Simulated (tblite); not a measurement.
# SiNH2ClF2 (SMILES N[Si](F)(F)Cl) at GFN1-xTB

Aim: the energy difference between two shapes of SiNH2ClF2 at GFN1-xTB, from 2 runs. 

The calculation is run with tblite 0.8.0.

31 further runs of the same task are left out: 31 set aside as unsound or not needed.

### Step 1. The molecule

SiNH2ClF2: 7 atoms, total charge 0, spin state singlet. SMILES: `N[Si](F)(F)Cl`. Geometry: optimised at GFN1-xTB. This is one conformer, not always the lowest.

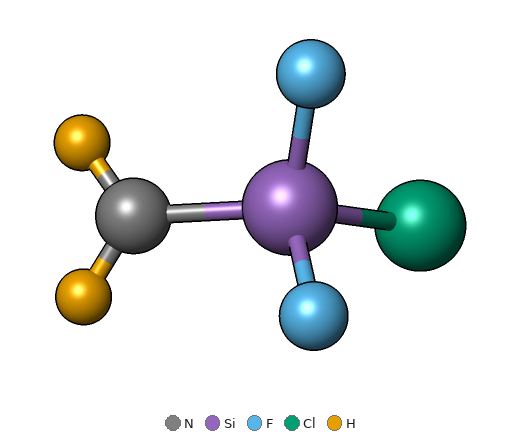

The structure, seen from a chosen angle (nitrogen grey, silicon purple, fluorine blue, chlorine teal, hydrogen amber).

### Step 2. Vibrational wavenumbers at GFN1-xTB

Input file molecule.xyz:

```xyz
7

N     -0.688648     0.592794     0.584638
Si     0.395405    -0.400893    -0.287870
F      1.603885    -0.743543     0.679248
F     -0.374092    -1.743618    -0.630039
Cl     1.157203     0.338760    -1.997338
H     -1.678250     0.647114     0.416890
H     -0.415503     1.309385     1.234472
```

Input file job.py:

```python
import json
import numpy as np
from tblite.interface import Calculator
from tblite.interface import symbols_to_numbers
from ase.data import atomic_masses

symbols = list(map(str, np.loadtxt("molecule.xyz", skiprows=2, usecols=0, dtype=str, ndmin=1)))
numbers = np.array(symbols_to_numbers(symbols))
positions = np.loadtxt("molecule.xyz", skiprows=2, usecols=(1, 2, 3), ndmin=2) / 0.5291772

calc = Calculator("GFN1-xTB", numbers, positions, charge=0, uhf=0)
calc.set("verbosity", 0)
calc.set("accuracy", 0.01)
wfn = calc.singlepoint()
h = 0.005  # bohr
n = positions.size
H, D = np.zeros((n, n)), np.zeros((n, 3))
for a in range(n):
    g, d = [], []
    for sign in (1, -1):
        x = positions.ravel().copy()
        x[a] += sign * h
        calc.update(x.reshape(-1, 3))
        y = calc.singlepoint()
        g.append(y.get('gradient').ravel())
        d.append(y.get('dipole'))
    H[a], D[a] = (g[0] - g[1]) / (2 * h), (d[0] - d[1]) / (2 * h)
mass = np.repeat(atomic_masses[numbers], 3)
H = (H + H.T) / 2 / np.sqrt(np.outer(mass, mass))
# project out translations and rotations
com = positions - atomic_masses[numbers] @ positions / atomic_masses[numbers].sum()
T = [np.tile(v, len(numbers)) for v in np.eye(3)] + [np.cross(com, v).ravel() for v in np.eye(3)]
U, sv, _ = np.linalg.svd((np.array(T) * np.sqrt(mass)).T)
Q = U[:, (sv > 1e-3 * sv.max()).sum():]
w, V = np.linalg.eigh(Q.T @ H @ Q)
freq = np.sign(w) * np.sqrt(np.abs(w)) * 5140.487
inten = (((Q @ V).T / np.sqrt(mass)) @ D) ** 2
inten = inten.sum(axis=1) * 974.88
print(f"E = {wfn.get('energy'):.8f} Eh, max gradient {np.abs(wfn.get('gradient')).max():.2e} Eh/bohr")
print("mode   frequency/cm^-1   IR/(km/mol)")
for i, (v, s) in enumerate(zip(freq, inten), 1):
    print(f"{i:4d} {v:14.2f} {s:14.3f}")
zpe = freq[freq > 0].sum() / 2 / 219474.63
print(f"imaginary modes: {(freq < -10).sum()}, zero-point energy {zpe:.6f} Eh = {zpe * 627.5095:.4f} kcal/mol")
out = {k: np.asarray(wfn.get(k)).tolist() for k in ("energy", "gradient", "charges", "dipole", "orbital-energies", "orbital-occupations")}
out.update(symbols=symbols, positions=(positions * 0.529177210903).tolist(), frequencies=freq.tolist(), intensities=inten.tolist(), zpe=zpe)
json.dump(out, open("results.json", "w"))
```

On the command line:

```bash
$ python job.py
```

Standard output:

```text
E = -20.92553895 Eh, max gradient 2.17e-05 Eh/bohr
mode   frequency/cm^-1   IR/(km/mol)
   1          32.08          5.177
   2         176.47          0.880
   3         228.68          6.667
   4         253.77          3.197
   5         272.35         66.582
   6         288.79         88.848
   7         446.73        205.155
   8         567.51        128.093
   9         661.27        117.486
  10         766.20        286.230
  11         854.16        324.188
  12         872.64        250.777
  13        1518.86        116.055
  14        3509.50          7.944
  15        3564.12          1.389
imaginary modes: 0, zero-point energy 0.031924 Eh = 20.0328 kcal/mol
```

It took 0.94 s on 1 thread of Intel Xeon at 2.50GHz (Skylake/Cascade Lake), shared host.

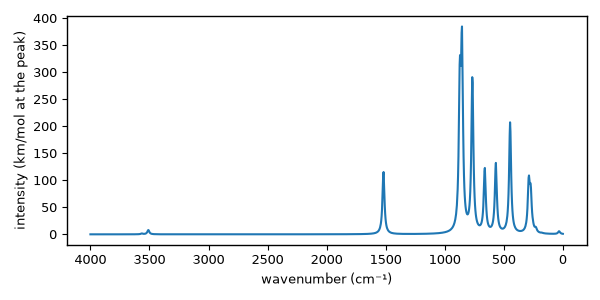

Harmonic infrared spectrum, unscaled, lines broadened by 10 cm⁻¹.

### Step 3. The distorted shape: energy and gradient at GFN1-xTB

Input file job.py:

```python
import json
import numpy as np
from ase import Atoms
from ase.units import Bohr
from tblite.ase import TBLite
from ase.units import Hartree
from ase.units import Debye

atoms = Atoms(["N", "Si", "F", "F", "Cl", "H", "H"], positions=Bohr * np.array([
    [-1.510806, 0.584778, 0.916908],
    [0.538564, -1.162482, -0.835813],
    [2.826399, -1.930334, 0.963055],
    [-0.828218, -3.772817, -1.449747],
    [1.925472, 0.275014, -4.019907],
    [-3.315570, 0.807387, 0.367452],
    [-0.724483, 2.519666, 2.234242],
]))
start = atoms.get_positions()

atoms.calc = TBLite(method="GFN1-xTB", accuracy=0.1, spin_polarization=1.0)
print(f"Potential energy: {atoms.get_potential_energy() / Hartree:.6f} Eh")
print(f"Dipole: {np.linalg.norm(atoms.get_dipole_moment()) / Debye:.4f} D")
for a, q in zip(atoms, atoms.get_charges()):
    print(f"{a.symbol}{a.index + 1} {q:+.4f}")
print("Forces (eV/angstrom):")
for a, F in zip(atoms, atoms.get_forces()):
    print(f"{a.symbol:<2} {F[0]:11.6f} {F[1]:11.6f} {F[2]:11.6f}")
json.dump(dict(energy=atoms.get_potential_energy(), forces=atoms.get_forces().tolist(), dipole=atoms.get_dipole_moment().tolist(), charges=atoms.get_charges().tolist(),
               symbols=atoms.get_chemical_symbols(), start=start.tolist(), final=atoms.positions.tolist()), open("results.json", "w"))
```

On the command line:

```bash
$ python job.py
```

Standard output:

```text
------------------------------------------------------------
  cycle        total energy    energy error   density error
------------------------------------------------------------
      1     -20.71413800941  -2.0792629E+01   4.6712044E-01
      2     -20.87578037567  -1.6164237E-01   2.4191984E-01
      3     -20.87073524418   5.0451315E-03   9.6986196E-02
      4     -20.87881640568  -8.0811615E-03   3.5936100E-02
      5     -20.88401664949  -5.2002438E-03   1.0382144E-02
      6     -20.88463922934  -6.2257986E-04   4.9482566E-03
      7     -20.88478031003  -1.4108069E-04   2.9779070E-04
      8     -20.88478048153  -1.7149573E-07   2.2625661E-04
      9     -20.88478080968  -3.2815655E-07   1.4134145E-05
     10     -20.88478081024  -5.5237237E-10   7.4531617E-06
     11     -20.88478081045  -2.1696422E-10   4.8784281E-06
     12     -20.88478081060  -1.4533086E-10   2.4327441E-07
------------------------------------------------------------

 total:                                   0.021 sec
Potential energy: -20.884781 Eh
Dipole: 3.4636 D
N1 -0.4251
Si2 +0.5760
F3 -0.2381
F4 -0.2373
Cl5 -0.0665
H6 +0.2146
H7 +0.1763
Forces (eV/angstrom):
N     1.590336    3.784345    2.568440
Si    0.292966   -0.710608    0.488395
F    -0.052784    0.178501   -0.061762
F    -0.073162    0.198869   -0.044116
Cl    0.196083    0.204700   -0.454874
H    -0.075997    0.406399    0.354821
H    -1.877441   -4.062206   -2.850904
```

It took 0.46 s on 1 thread of Intel Xeon at 2.50GHz (Skylake/Cascade Lake), shared host.

### Step 4. Results

Level: GFN1-xTB.

| quantity | value |
| --- | --- |
| first shape: total energy | -20.92554 Eh |
| first shape: dipole moment | 3.11 D |
| first shape: HOMO energy | -11.37 eV |
| first shape: LUMO energy | -3.97 eV |
| first shape: HOMO–LUMO gap | 7.39 eV |
| first shape: largest force on an atom | 0.001 eV/Å |
| first shape: lowest harmonic wavenumber | 32 cm⁻¹ |
| first shape: highest harmonic wavenumber | 3564 cm⁻¹ |
| first shape: zero-point energy | 83.8 kJ/mol |
| distorted shape: total energy | -20.88478 Eh |
| distorted shape: dipole moment | 3.46 D |
| distorted shape: largest force on an atom | 5.306 eV/Å |
| energy change with the atoms displaced | 1.109 eV |

In words: With the atoms displaced the energy rises by 1.11 eV (26 kcal/mol). All 15 modes (first shape) are real, so the shape is a minimum at this level.
